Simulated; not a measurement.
# PdCl4: from a guess to a relaxed structure

The task: take a trial cell of PdCl4 to zero force and stress.

Computed with an electronic-structure code (DFT PBE, scalar-relativistic, plane waves, PAW, unless a step's input says otherwise).

### 1 The structure to begin with

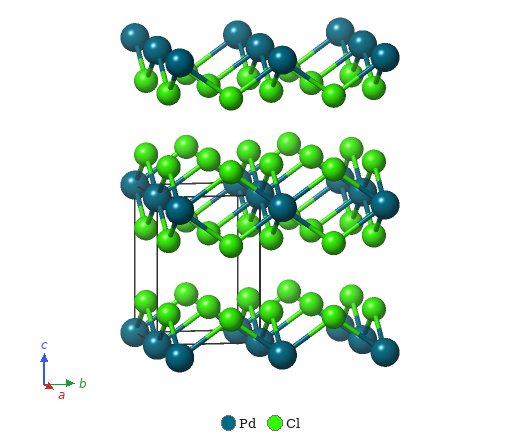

Start, viewed slightly off an axis; palladium blue, chlorine green. 2×2×2 cells are drawn. Atoms on the faces are drawn again on the opposite ones.

As a file:

```cif
data_structure
_symmetry_space_group_name_H-M 'P4/mmm'
_symmetry_Int_Tables_number 123
_cell_length_a 4.2200
_cell_length_b 4.2200
_cell_length_c 5.9680
_cell_angle_alpha 90.000
_cell_angle_beta 90.000
_cell_angle_gamma 90.000
_cell_volume 106.28
loop_
_atom_site_label
_atom_site_type_symbol
_atom_site_symmetry_multiplicity
_atom_site_Wyckoff_symbol
_atom_site_fract_x
_atom_site_fract_y
_atom_site_fract_z
_atom_site_occupancy
Pd1 Pd 1 a 0.00000 0.00000 0.00000 1
Cl1 Cl 4 i 0.50000 0.00000 0.25000 1
```

A structure generator made this guess: ordered vacancies on the cation sites of fluorite (P4/mmm, No. 123). The dimensions are guesses.

### 2 Probe: one point on a coarse mesh

File input.yaml:

```yaml
crystal:
  lattice:
    - [4.22002094, 0.0, 0.0]
    - [0.0, 4.22002094, 0.0]
    - [0.0, 0.0, 5.96801084]
  atoms:
    - { symbol: Pd, position: [0.0, 0.0, 0.0] }
    - { symbol: Cl, position: [0.5, 0.0, 0.25] }
    - { symbol: Cl, position: [0.0, 0.5, 0.75] }
    - { symbol: Cl, position: [0.5, 0.0, 0.75] }
    - { symbol: Cl, position: [0.0, 0.5, 0.25] }
basis:
  ecutwfc: 420
kpoints:
  mp_grid: { grid: [4, 4, 4] }
hamiltonian:
  xc: pbe
scf:
  occupations: { method: gaussian, width: 0.1 }
  lower_state_search: "off"
output:
  forces: true
  stress: true
  eigenvalues: true
```

Command:

```sh
> dft run input.yaml --threads 1 --pin off --max-ram 2048MiB --backend cpu --events-out ev --progress --plain --runs-dir out
```

What it wrote, cut to the lines that bear on the results:

```text
[...]
SCF converged after 7 iterations
Free energy (F): -11289.956279 eV
[...]
E sigma→0 (E₀):  -11289.940700 eV
Entropy (-TS):   -0.031156 eV (-6.231 meV/atom)
Fermi energy:    5.512491 eV
[...]
--- Forces (eV/Å), atoms counted from 1 ---
  atom   1  Pd    -0.00000000    -0.00000000     0.00000000
  atom   2  Cl     0.00000000     0.00000000    -0.09021892
  atom   3  Cl     0.00000000     0.00000000     0.09021892
  atom   4  Cl     0.00000000     0.00000000     0.09021892
  atom   5  Cl     0.00000000     0.00000000    -0.09021892
[...]
--- Stress (GPa, compression-positive) ---
        3.300462       0.000000       0.000000
        0.000000       3.300462       0.000000
        0.000000       0.000000       3.176678
  P = ⅓ Tr σ = 3.2592 GPa (32.592 kbar)
--- Band table (eV; the first three rows and the last of 18) ---
  k-point 0: bands = ["-79.2184", "-44.9294", "-44.9191", "-44.9191", "-10.3599", "-9.3770", "-8.6726", "-7.8015", "-0.1535", "0.4520", "0.4520", "0.8538", "1.1811", "1.1811", "3.0531", "3.1972", "4.2781", "4.2781", "4.5493", "4.6014", "4.6014", "5.0663", "5.5248", "6.1275", "6.1275", [...]
[...]
```

It took 2.6 s on 1 thread of Arm Neoverse V2, shared host; peak memory 0.34 GiB.

The probe gives pressure 3.3 GPa, largest force 0.09 eV/Å, gap on this mesh none (metal). The relaxation goes to the converged mesh at once.

### 3 Spin check on a coarse mesh

input.yaml, as its differences from that of step 2:

```diff
@@ -6,3 +6,3 @@
   atoms:
-    - { symbol: Pd, position: [0.0, 0.0, 0.0] }
+    - { symbol: Pd, position: [0.0, 0.0, 0.0], spin: 1.0 }
     - { symbol: Cl, position: [0.5, 0.0, 0.25] }
@@ -24 +24,4 @@
   eigenvalues: true
+  populations: true
+magnetization:
+  spin_polarized: true
```

Command:

```sh
> dft run input.yaml --threads 1 --pin off --max-ram 2048MiB --backend cpu --events-out ev --progress --plain --runs-dir out
```

What it wrote, cut to the lines that bear on the results:

```text
[...]
SCF converged after 18 iterations
Magnetization: -0.0000 μB (23.0000 up, 23.0000 down)
Absolute magnetization: 0.0000 μB (∫|ρ↑−ρ↓|, with the PAW one-centre terms)
Spin contamination: 0.0000 ħ² per cell (⟨S²⟩ above its minimum at these occupations)
[...]
        0.000000       3.300385       0.000000
        0.000000       0.000000       3.176511
  P = ⅓ Tr σ = 3.2591 GPa (32.591 kbar)
--- Band table (eV; the first three rows and the last of 36) ---
[...]
--- Löwdin populations: 5 sites ---
  site symbol       q [e]    m [muB]
     0     Pd     16.7689    -0.0000
     1     Cl      7.2393    -0.0000
     2     Cl      7.2393    -0.0000
     3     Cl      7.2393    -0.0000
     4     Cl      7.2393    -0.0000
  spilling = 0.005959 (of n_electrons = 46.000000)
```

Run time: 11 s. Hardware: 1 thread of Arm Neoverse V2, shared host; peak memory 0.38 GiB.

Per atom:

```
atom  Löwdin electrons
 Pd1             16.77
 Cl2              7.24
 Cl3              7.24
 Cl4              7.24
 Cl5              7.24
```

The Löwdin counts miss 0.27 of the 46 electrons, which the atomic orbitals do not span, so they are no charges.

The same cell is solved with trial moments on Pd. The largest site moment that stays is 0.00 μB and the cell's total 0.00 μB. The workflow keeps spin only above 0.25 μB on a site, so the next run goes without spin.

(Continued in part 2 of 3.)
